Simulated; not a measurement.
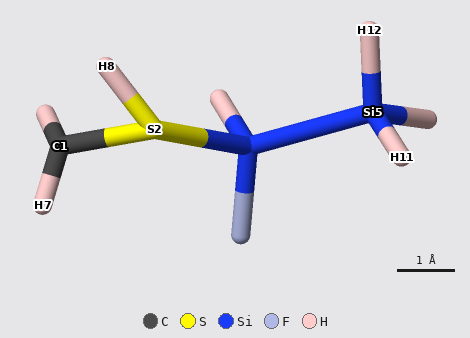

Fig. 1: The structure as given in the input (stick view, seen at a tilt; atoms are numbered from 1 in the order of the input). Bond lengths as drawn: C–H 1.10 Å, C–S 1.79 Å, F–Si 1.64 Å, H–S 1.41 Å, H–Si 1.50 to 1.51 Å, Si–Si 2.36 Å and S–Si 2.37 Å.

## Molecular dynamics of CH₇FSSi₂ (part 1 of 3)

- system: CH₇FSSi₂
- method: UKS PBE-D4/6-31G*

It belongs to a series of runs on one base structure; here: dynamics from the highest image of the converged band. Figures and captions count atoms from 1; the log counts them from 0 in places.

## The program's output
```
Engine: dft, x86_64-unknown-linux-gnu
Functional definition: PBE
  parameter kappa = 0.804
  parameter beta = 0.06672455060314922
  exchange = pbe_x(kappa = kappa, mu = beta*pi^2/3)
  correlation = pbe_c(beta = beta)
1229 factors; their error is unknown
mean field evaluation 1: about -30428.5582 eV, gradient 4.3e1 eV
mean field evaluation 2: about -30372.5916 eV, gradient 9.4e1 eV
mean field evaluation 4: about -30433.1978 eV, gradient 2.5e1 eV
mean field evaluation 8: about -30437.7801 eV, gradient 1.8e-1 eV
mean field evaluation 16: about -30437.6751 eV, gradient 5.2e-4 eV
mean field -30437.67505795 eV, -1118.5639269824 hartree, gradient 2.5e-5 eV, S^2 0.000000; 2 other end points of the search recorded, 0 dependent functions left out
the calculation of the forces begins
reference -30437.67510015 eV, -1118.5639285334 hartree; 33, 33 occupied and 68, 68 virtual orbitals, 1229 factors
md step     0: t =     0.00 fs  T =   100.0 K  F+E_penalty+E_count = -30437.96360143 eV  E_kin = 0.129260 eV  conserved = -30437.83434143 eV  (50 SCF iters)
these checks for a lower state are left out or cut short: starts, cluster_reference, orbital_swaps, neighbouring_geometries, increment
1229 factors; their error is unknown
mean field evaluation 32: about -30437.6714 eV, gradient 8.9e-6 eV
mean field -30437.67138042 eV, -1118.5637918358 hartree, gradient 8.9e-6 eV, S^2 0.000000; 0 other end points of the search recorded, 0 dependent functions left out
the calculation of the forces begins
reference -30437.67142262 eV, -1118.5637933866 hartree; 33, 33 occupied and 68, 68 virtual orbitals, 1229 factors
md step     1: t =     0.50 fs  T =    97.3 K  F+E_penalty+E_count = -30437.96002893 eV  E_kin = 0.125740 eV  conserved = -30437.83428849 eV  (37 SCF iters)
[... from here on the SCF iterations and repeated set-up lines of each step are left out, up to the last step ...]
md step     2: t =     1.00 fs  T =    90.2 K  F+E_penalty+E_count = -30437.95071160 eV  E_kin = 0.116585 eV  conserved = -30437.83412647 eV  (37 SCF iters)
md step     3: t =     1.50 fs  T =    80.7 K  F+E_penalty+E_count = -30437.93821911 eV  E_kin = 0.104313 eV  conserved = -30437.83390605 eV  (30 SCF iters)
md step     4: t =     2.00 fs  T =    71.4 K  F+E_penalty+E_count = -30437.92600525 eV  E_kin = 0.092298 eV  conserved = -30437.83370675 eV  (30 SCF iters)
md step     5: t =     2.50 fs  T =    64.7 K  F+E_penalty+E_count = -30437.91717806 eV  E_kin = 0.083574 eV  conserved = -30437.83360405 eV  (30 SCF iters)
md step     6: t =     3.00 fs  T =    61.7 K  F+E_penalty+E_count = -30437.91334477 eV  E_kin = 0.079712 eV  conserved = -30437.83363239 eV  (30 SCF iters)
md step     7: t =     3.50 fs  T =    62.1 K  F+E_penalty+E_count = -30437.91407832 eV  E_kin = 0.080309 eV  conserved = -30437.83376942 eV  (30 SCF iters)
md step     8: t =     4.00 fs  T =    64.4 K  F+E_penalty+E_count = -30437.91725367 eV  E_kin = 0.083304 eV  conserved = -30437.83394994 eV  (30 SCF iters)
md step     9: t =     4.50 fs  T =    66.5 K  F+E_penalty+E_count = -30437.92004049 eV  E_kin = 0.085940 eV  conserved = -30437.83410086 eV  (30 SCF iters)
md step    10: t =     5.00 fs  T =    66.4 K  F+E_penalty+E_count = -30437.92003555 eV  E_kin = 0.085864 eV  conserved = -30437.83417204 eV  (28 SCF iters)
md step    11: t =     5.50 fs  T =    63.4 K  F+E_penalty+E_count = -30437.91606457 eV  E_kin = 0.081916 eV  conserved = -30437.83414810 eV  (35 SCF iters)
md step    12: t =     6.00 fs  T =    57.6 K  F+E_penalty+E_count = -30437.90844833 eV  E_kin = 0.074403 eV  conserved = -30437.83404493 eV  (30 SCF iters)
md step    13: t =     6.50 fs  T =    50.2 K  F+E_penalty+E_count = -30437.89876959 eV  E_kin = 0.064870 eV  conserved = -30437.83389953 eV  (30 SCF iters)
md step    14: t =     7.00 fs  T =    43.0 K  F+E_penalty+E_count = -30437.88929620 eV  E_kin = 0.055538 eV  conserved = -30437.83375790 eV  (30 SCF iters)
md step    15: t =     7.50 fs  T =    37.6 K  F+E_penalty+E_count = -30437.88224997 eV  E_kin = 0.048587 eV  conserved = -30437.83366313 eV  (30 SCF iters)
md step    16: t =     8.00 fs  T =    35.2 K  F+E_penalty+E_count = -30437.87912113 eV  E_kin = 0.045478 eV  conserved = -30437.83364359 eV  (30 SCF iters)
md step    17: t =     8.50 fs  T =    36.0 K  F+E_penalty+E_count = -30437.88022510 eV  E_kin = 0.046523 eV  conserved = -30437.83370248 eV  (30 SCF iters)
md step    18: t =     9.00 fs  T =    39.3 K  F+E_penalty+E_count = -30437.88464900 eV  E_kin = 0.050832 eV  conserved = -30437.83381721 eV  (31 SCF iters)
md step    19: t =     9.50 fs  T =    43.8 K  F+E_penalty+E_count = -30437.89060733 eV  E_kin = 0.056661 eV  conserved = -30437.83394642 eV  (30 SCF iters)
md step    20: t =    10.00 fs  T =    48.0 K  F+E_penalty+E_count = -30437.89609386 eV  E_kin = 0.062051 eV  conserved = -30437.83404305 eV  (29 SCF iters)
md step    21: t =    10.50 fs  T =    50.7 K  F+E_penalty+E_count = -30437.89962689 eV  E_kin = 0.065559 eV  conserved = -30437.83406756 eV  (35 SCF iters)
md step    22: t =    11.00 fs  T =    51.7 K  F+E_penalty+E_count = -30437.90087156 eV  E_kin = 0.066872 eV  conserved = -30437.83399997 eV  (35 SCF iters)
md step    23: t =    11.50 fs  T =    51.9 K  F+E_penalty+E_count = -30437.90094502 eV  E_kin = 0.067096 eV  conserved = -30437.83384886 eV  (35 SCF iters)
md step    24: t =    12.00 fs  T =    53.1 K  F+E_penalty+E_count = -30437.90226036 eV  E_kin = 0.068604 eV  conserved = -30437.83365598 eV  (29 SCF iters)
md step    25: t =    12.50 fs  T =    57.5 K  F+E_penalty+E_count = -30437.90786343 eV  E_kin = 0.074377 eV  conserved = -30437.83348630 eV  (29 SCF iters)
md step    26: t =    13.00 fs  T =    67.3 K  F+E_penalty+E_count = -30437.92042280 eV  E_kin = 0.087020 eV  conserved = -30437.83340285 eV  (30 SCF iters)
md step    27: t =    13.50 fs  T =    83.4 K  F+E_penalty+E_count = -30437.94126331 eV  E_kin = 0.107828 eV  conserved = -30437.83343577 eV  (30 SCF iters)
md step    28: t =    14.00 fs  T =   105.5 K  F+E_penalty+E_count = -30437.96991402 eV  E_kin = 0.136350 eV  conserved = -30437.83356394 eV  (35 SCF iters)
md step    29: t =    14.50 fs  T =   132.1 K  F+E_penalty+E_count = -30438.00443462 eV  E_kin = 0.170709 eV  conserved = -30437.83372597 eV  (35 SCF iters)
md step    30: t =    15.00 fs  T =   161.3 K  F+E_penalty+E_count = -30438.04236645 eV  E_kin = 0.208516 eV  conserved = -30437.83385024 eV  (35 SCF iters)
md step    31: t =    15.50 fs  T =   191.8 K  F+E_penalty+E_count = -30438.08184552 eV  E_kin = 0.247958 eV  conserved = -30437.83388797 eV  (60 SCF iters)
md step    32: t =    16.00 fs  T =   223.2 K  F+E_penalty+E_count = -30438.12238397 eV  E_kin = 0.288554 eV  conserved = -30437.83383032 eV  (34 SCF iters)
md step    33: t =    16.50 fs  T =   256.3 K  F+E_penalty+E_count = -30438.16504764 eV  E_kin = 0.331341 eV  conserved = -30437.83370709 eV  (34 SCF iters)
md step    34: t =    17.00 fs  T =   292.8 K  F+E_penalty+E_count = -30438.21202492 eV  E_kin = 0.378450 eV  conserved = -30437.83357461 eV  (34 SCF iters)
md step    35: t =    17.50 fs  T =   334.4 K  F+E_penalty+E_count = -30438.26576698 eV  E_kin = 0.432270 eV  conserved = -30437.83349666 eV  (34 SCF iters)
md step    36: t =    18.00 fs  T =   382.5 K  F+E_penalty+E_count = -30438.32798396 eV  E_kin = 0.494459 eV  conserved = -30437.83352540 eV  (34 SCF iters, 3 dispersion substeps)
md step    37: t =    18.50 fs  T =   437.2 K  F+E_penalty+E_count = -30438.39880208 eV  E_kin = 0.565118 eV  conserved = -30437.83368365 eV  (34 SCF iters, 3 dispersion substeps)
md step    38: t =    19.00 fs  T =   497.0 K  F+E_penalty+E_count = -30438.47634168 eV  E_kin = 0.642380 eV  conserved = -30437.83396139 eV  (34 SCF iters, 3 dispersion substeps)
md step    39: t =    19.50 fs  T =   559.0 K  F+E_penalty+E_count = -30438.55682147 eV  E_kin = 0.722502 eV  conserved = -30437.83431966 eV  (34 SCF iters, 3 dispersion substeps)
md step    40: t =    20.00 fs  T =   619.2 K  F+E_penalty+E_count = -30438.63513662 eV  E_kin = 0.800434 eV  conserved = -30437.83470225 eV  (34 SCF iters, 3 dispersion substeps)
md step    41: t =    20.50 fs  T =   673.6 K  F+E_penalty+E_count = -30438.70572808 eV  E_kin = 0.870678 eV  conserved = -30437.83505038 eV  (35 SCF iters, 3 dispersion substeps)
md step    42: t =    21.00 fs  T =   718.1 K  F+E_penalty+E_count = -30438.76351759 eV  E_kin = 0.928204 eV  conserved = -30437.83531353 eV  (35 SCF iters, 3 dispersion substeps)
md step    43: t =    21.50 fs  T =   749.9 K  F+E_penalty+E_count = -30438.80472392 eV  E_kin = 0.969268 eV  conserved = -30437.83545620 eV  (35 SCF iters, 3 dispersion substeps)
md step    44: t =    22.00 fs  T =   767.4 K  F+E_penalty+E_count = -30438.82743285 eV  E_kin = 0.991969 eV  conserved = -30437.83546396 eV  (35 SCF iters, 3 dispersion substeps)
md step    45: t =    22.50 fs  T =   770.9 K  F+E_penalty+E_count = -30438.83181182 eV  E_kin = 0.996461 eV  conserved = -30437.83535102 eV  (35 SCF iters, 3 dispersion substeps)
md step    46: t =    23.00 fs  T =   761.8 K  F+E_penalty+E_count = -30438.81987142 eV  E_kin = 0.984711 eV  conserved = -30437.83516031 eV  (35 SCF iters, 3 dispersion substeps)
md step    47: t =    23.50 fs  T =   742.5 K  F+E_penalty+E_count = -30438.79477425 eV  E_kin = 0.959820 eV  conserved = -30437.83495445 eV  (35 SCF iters, 3 dispersion substeps)
md step    48: t =    24.00 fs  T =   715.7 K  F+E_penalty+E_count = -30438.75985632 eV  E_kin = 0.925064 eV  conserved = -30437.83479185 eV  (35 SCF iters, 3 dispersion substeps)
md step    49: t =    24.50 fs  T =   683.1 K  F+E_penalty+E_count = -30438.71772474 eV  E_kin = 0.883024 eV  conserved = -30437.83470124 eV  (35 SCF iters, 3 dispersion substeps)
md step    50: t =    25.00 fs  T =   646.1 K  F+E_penalty+E_count = -30438.66982547 eV  E_kin = 0.835158 eV  conserved = -30437.83466739 eV  (35 SCF iters, 3 dispersion substeps)
md step    51: t =    25.50 fs  T =   605.0 K  F+E_penalty+E_count = -30438.61666753 eV  E_kin = 0.782022 eV  conserved = -30437.83464536 eV  (35 SCF iters, 3 dispersion substeps)
md step    52: t =    26.00 fs  T =   560.1 K  F+E_penalty+E_count = -30438.55852480 eV  E_kin = 0.723941 eV  conserved = -30437.83458412 eV  (35 SCF iters, 3 dispersion substeps)
md step    53: t =    26.50 fs  T =   512.0 K  F+E_penalty+E_count = -30438.49622553 eV  E_kin = 0.661772 eV  conserved = -30437.83445362 eV  (35 SCF iters, 3 dispersion substeps)
md step    54: t =    27.00 fs  T =   462.1 K  F+E_penalty+E_count = -30438.43162986 eV  E_kin = 0.597373 eV  conserved = -30437.83425706 eV  (35 SCF iters, 3 dispersion substeps)
md step    55: t =    27.50 fs  T =   412.8 K  F+E_penalty+E_count = -30438.36759437 eV  E_kin = 0.533564 eV  conserved = -30437.83403005 eV  (35 SCF iters, 3 dispersion substeps)
md step    56: t =    28.00 fs  T =   366.4 K  F+E_penalty+E_count = -30438.30744367 eV  E_kin = 0.473617 eV  conserved = -30437.83382622 eV  (34 SCF iters, 3 dispersion substeps)
md step    57: t =    28.50 fs  T =   325.3 K  F+E_penalty+E_count = -30438.25415126 eV  E_kin = 0.420451 eV  conserved = -30437.83369979 eV  (34 SCF iters, 3 dispersion substeps)
md step    58: t =    29.00 fs  T =   290.8 K  F+E_penalty+E_count = -30438.20951342 eV  E_kin = 0.375828 eV  conserved = -30437.83368498 eV  (35 SCF iters, 3 dispersion substeps)
md step    59: t =    29.50 fs  T =   262.9 K  F+E_penalty+E_count = -30438.17361849 eV  E_kin = 0.339833 eV  conserved = -30437.83378512 eV  (34 SCF iters, 3 dispersion substeps)
md step    60: t =    30.00 fs  T =   240.5 K  F+E_penalty+E_count = -30438.14481022 eV  E_kin = 0.310841 eV  conserved = -30437.83396940 eV  (35 SCF iters, 3 dispersion substeps)
md step    61: t =    30.50 fs  T =   221.3 K  F+E_penalty+E_count = -30438.12018625 eV  E_kin = 0.286007 eV  conserved = -30437.83417893 eV  (35 SCF iters, 3 dispersion substeps)
md step    62: t =    31.00 fs  T =   202.8 K  F+E_penalty+E_count = -30438.09651210 eV  E_kin = 0.262168 eV  conserved = -30437.83434458 eV  (35 SCF iters, 3 dispersion substeps)
md step    63: t =    31.50 fs  T =   183.3 K  F+E_penalty+E_count = -30438.07131236 eV  E_kin = 0.236911 eV  conserved = -30437.83440096 eV  (35 SCF iters, 3 dispersion substeps)
md step    64: t =    32.00 fs  T =   162.1 K  F+E_penalty+E_count = -30438.04388782 eV  E_kin = 0.209584 eV  conserved = -30437.83430333 eV  (36 SCF iters, 3 dispersion substeps)
md step    65: t =    32.50 fs  T =   140.8 K  F+E_penalty+E_count = -30438.01598364 eV  E_kin = 0.181938 eV  conserved = -30437.83404524 eV  (36 SCF iters, 3 dispersion substeps)
md step    66: t =    33.00 fs  T =   122.4 K  F+E_penalty+E_count = -30437.99182921 eV  E_kin = 0.158153 eV  conserved = -30437.83367616 eV  (40 SCF iters, 3 dispersion substeps)
md step    67: t =    33.50 fs  T =   111.4 K  F+E_penalty+E_count = -30437.97731856 eV  E_kin = 0.144018 eV  conserved = -30437.83330018 eV  (36 SCF iters, 3 dispersion substeps)
md step    68: t =    34.00 fs  T =   112.4 K  F+E_penalty+E_count = -30437.97835533 eV  E_kin = 0.145304 eV  conserved = -30437.83305139 eV  (29 SCF iters, 3 dispersion substeps)
md step    69: t =    34.50 fs  T =   128.2 K  F+E_penalty+E_count = -30437.99879369 eV  E_kin = 0.165754 eV  conserved = -30437.83303942 eV  (28 SCF iters, 3 dispersion substeps)
md step    70: t =    35.00 fs  T =   159.0 K  F+E_penalty+E_count = -30438.03879602 eV  E_kin = 0.205502 eV  conserved = -30437.83329395 eV  (35 SCF iters, 3 dispersion substeps)
md step    71: t =    35.50 fs  T =   201.7 K  F+E_penalty+E_count = -30438.09441679 eV  E_kin = 0.260671 eV  conserved = -30437.83374567 eV  (35 SCF iters, 3 dispersion substeps)
md step    72: t =    36.00 fs  T =   251.0 K  F+E_penalty+E_count = -30438.15868565 eV  E_kin = 0.324429 eV  conserved = -30437.83425680 eV  (34 SCF iters, 3 dispersion substeps)
md step    73: t =    36.50 fs  T =   301.0 K  F+E_penalty+E_count = -30438.22372281 eV  E_kin = 0.389039 eV  conserved = -30437.83468370 eV  (35 SCF iters, 3 dispersion substeps)
md step    74: t =    37.00 fs  T =   346.6 K  F+E_penalty+E_count = -30438.28296187 eV  E_kin = 0.448032 eV  conserved = -30437.83492977 eV  (34 SCF iters, 3 dispersion substeps)
md step    75: t =    37.50 fs  T =   385.0 K  F+E_penalty+E_count = -30438.33265547 eV  E_kin = 0.497685 eV  conserved = -30437.83497060 eV  (34 SCF iters, 3 dispersion substeps)
md step    76: t =    38.00 fs  T =   415.8 K  F+E_penalty+E_count = -30438.37228105 eV  E_kin = 0.537436 eV  conserved = -30437.83484551 eV  (34 SCF iters, 3 dispersion substeps)
md step    77: t =    38.50 fs  T =   440.4 K  F+E_penalty+E_count = -30438.40394350 eV  E_kin = 0.569310 eV  conserved = -30437.83463382 eV  (33 SCF iters, 3 dispersion substeps)
md step    78: t =    39.00 fs  T =   461.6 K  F+E_penalty+E_count = -30438.43114341 eV  E_kin = 0.596719 eV  conserved = -30437.83442447 eV  (34 SCF iters, 3 dispersion substeps)
md step    79: t =    39.50 fs  T =   482.0 K  F+E_penalty+E_count = -30438.45738136 eV  E_kin = 0.623092 eV  conserved = -30437.83428932 eV  (34 SCF iters, 3 dispersion substeps)
md step    80: t =    40.00 fs  T =   503.5 K  F+E_penalty+E_count = -30438.48502852 eV  E_kin = 0.650765 eV  conserved = -30437.83426363 eV  (34 SCF iters, 3 dispersion substeps)
md step    81: t =    40.50 fs  T =   526.4 K  F+E_penalty+E_count = -30438.51475941 eV  E_kin = 0.680417 eV  conserved = -30437.83434211 eV  (34 SCF iters, 3 dispersion substeps)
md step    82: t =    41.00 fs  T =   550.2 K  F+E_penalty+E_count = -30438.54561515 eV  E_kin = 0.711126 eV  conserved = -30437.83448897 eV  (35 SCF iters, 3 dispersion substeps)
md step    83: t =    41.50 fs  T =   573.2 K  F+E_penalty+E_count = -30438.57555184 eV  E_kin = 0.740897 eV  conserved = -30437.83465513 eV  (35 SCF iters, 3 dispersion substeps)
md step    84: t =    42.00 fs  T =   593.7 K  F+E_penalty+E_count = -30438.60220936 eV  E_kin = 0.767416 eV  conserved = -30437.83479347 eV  (35 SCF iters, 3 dispersion substeps)
md step    85: t =    42.50 fs  T =   610.2 K  F+E_penalty+E_count = -30438.62364565 eV  E_kin = 0.788774 eV  conserved = -30437.83487163 eV  (35 SCF iters, 3 dispersion substeps)
md step    86: t =    43.00 fs  T =   622.0 K  F+E_penalty+E_count = -30438.63885114 eV  E_kin = 0.803976 eV  conserved = -30437.83487556 eV  (35 SCF iters, 3 dispersion substeps)
md step    87: t =    43.50 fs  T =   629.1 K  F+E_penalty+E_count = -30438.64795128 eV  E_kin = 0.813136 eV  conserved = -30437.83481484 eV  (35 SCF iters, 3 dispersion substeps)
md step    88: t =    44.00 fs  T =   632.3 K  F+E_penalty+E_count = -30438.65203399 eV  E_kin = 0.817312 eV  conserved = -30437.83472213 eV  (35 SCF iters, 3 dispersion substeps)
md step    89: t =    44.50 fs  T =   632.8 K  F+E_penalty+E_count = -30438.65260922 eV  E_kin = 0.817962 eV  conserved = -30437.83464771 eV  (35 SCF iters, 3 dispersion substeps)
md step    90: t =    45.00 fs  T =   631.4 K  F+E_penalty+E_count = -30438.65081753 eV  E_kin = 0.816177 eV  conserved = -30437.83464021 eV  (39 SCF iters, 3 dispersion substeps)
md step    91: t =    45.50 fs  T =   628.2 K  F+E_penalty+E_count = -30438.64667253 eV  E_kin = 0.811948 eV  conserved = -30437.83472435 eV  (35 SCF iters, 3 dispersion substeps)
md step    92: t =    46.00 fs  T =   621.8 K  F+E_penalty+E_count = -30438.63868488 eV  E_kin = 0.803799 eV  conserved = -30437.83488601 eV  (35 SCF iters, 3 dispersion substeps)
md step    93: t =    46.50 fs  T =   610.4 K  F+E_penalty+E_count = -30438.62409716 eV  E_kin = 0.789024 eV  conserved = -30437.83507337 eV  (34 SCF iters, 3 dispersion substeps)
md step    94: t =    47.00 fs  T =   591.4 K  F+E_penalty+E_count = -30438.59970290 eV  E_kin = 0.764488 eV  conserved = -30437.83521535 eV  (35 SCF iters, 3 dispersion substeps)
md step    95: t =    47.50 fs  T =   563.0 K  F+E_penalty+E_count = -30438.56298396 eV  E_kin = 0.727742 eV  conserved = -30437.83524190 eV  (35 SCF iters, 3 dispersion substeps)
md step    96: t =    48.00 fs  T =   524.6 K  F+E_penalty+E_count = -30438.51323144 eV  E_kin = 0.678128 eV  conserved = -30437.83510350 eV  (35 SCF iters, 3 dispersion substeps)
```

Time and hardware: the PBE-D4/6-31G* dynamics run behind this (12 atoms in its input) needed 6.4 min (wall time) on 2 threads of Intel Xeon Platinum 8559C (Emerald Rapids), with a peak memory of 0.22 GiB. Command: `dft run input.yaml --threads 2 --pin off --max-ram 3072MiB --backend cpu --events-out ev --progress --plain --runs-dir out`. The host was shared with other jobs. The program was a development build.
